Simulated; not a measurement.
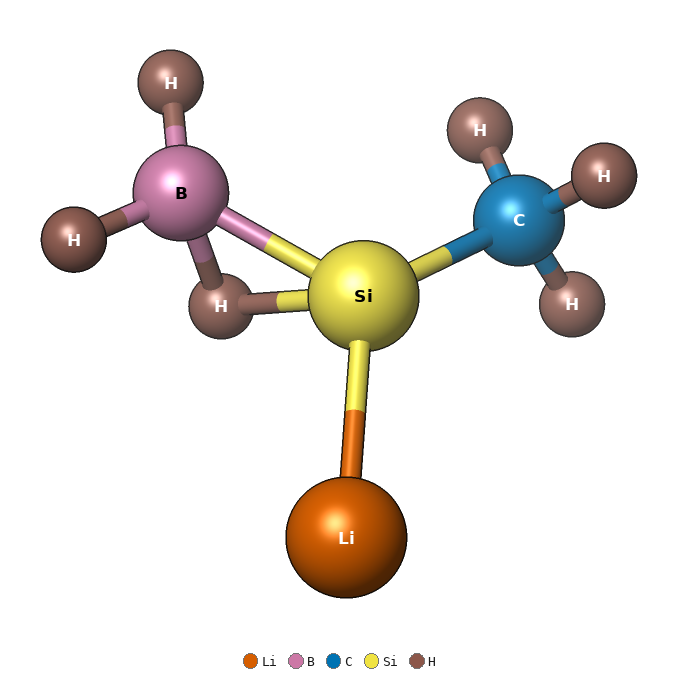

The computed structure is the end point of a PBE0-D4/def2-TZVP optimisation. No frequency run is at hand to confirm it as a minimum. Level of theory: RKS PBE0-D4/def2-TZVPP.

Computed properties:

The species is CH₆BLiSi.
- HOMO energy (Kohn–Sham orbital): −5.30 eV
- LUMO energy (Kohn–Sham orbital): −1.52 eV
- HOMO–LUMO gap: 3.78 eV
- dispersion correction: −14.8 kJ/mol

Cost: the PBE0-D4/def2-TZVPP run behind this (10 atoms in its input) took 2.9 s on 2 threads of Arm Neoverse V2. The host was shared with other jobs. The program was a development build.
